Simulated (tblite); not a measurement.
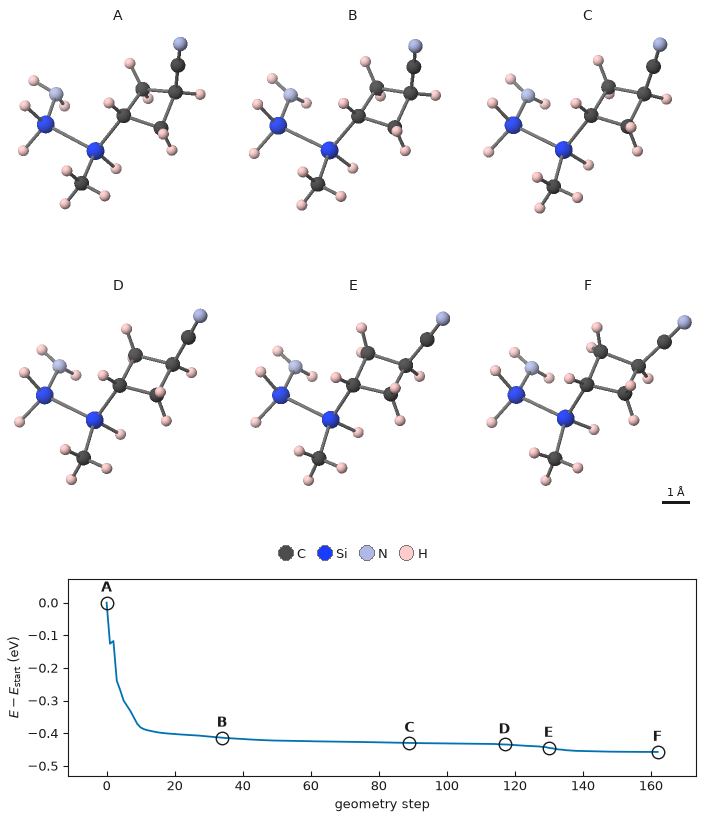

Frames of a relaxation of C₆H₁₄N₂Si₂, marked on the history of the run. A ball-and-stick model, seen at a tilt.

The calculation used tblite 0.8.0, GFN2-xTB geometry optimisation, gas phase. 

### Describe the path.

The atom that moves furthest after the best rigid fit is an N atom (1.79 Å). Largest moves by element: N 1.79 Å, H 1.40 Å, C 1.04 Å, Si 0.10 Å. Among the contacts that change: C–Si 1.841 → 1.903 Å, N–Si 1.689 → 1.728 Å, H–Si 1.490 → 1.467 Å, H–N 1.029 → 1.008 Å. Among the angles between lasting bonds that change: Si–N–H 108.7° → 118.4°, Si–N–H 110.9° → 119.0°, N–Si–H 106.3° → 113.9°. Among other motions, torsion angles change about Si–Si by about 20°. Over 162 geometry steps the energy falls by 0.457 eV. Cost: 1.6 s on 1 thread of Arm Neoverse V2, on a shared host. From step 0 to 34: an H atom moves most (0.30 Å), energy −0.414 eV. From step 34 to 89: an N atom moves most (0.44 Å), energy −0.016 eV. From step 89 to 117: an N atom moves most (0.46 Å), energy −0.005 eV. From step 117 to 130: an N atom moves most (0.42 Å), energy −0.010 eV. From step 130 to 162: an N atom moves most (0.43 Å), energy −0.012 eV.

```csv
step,"E − E(0), eV"
0,0.0000
1,-0.1258
2,-0.1176
3,-0.2395
4,-0.2679
5,-0.3000
6,-0.3158
7,-0.3320
8,-0.3518
9,-0.3711
10,-0.3823
18,-0.4008
26,-0.4062
34,-0.4137
42,-0.4192
50,-0.4225
58,-0.4239
66,-0.4255
74,-0.4266
82,-0.4282
90,-0.4299
98,-0.4309
106,-0.4319
114,-0.4329
122,-0.4375
130,-0.4447
138,-0.4539
146,-0.4561
154,-0.4570
162,-0.4572
```
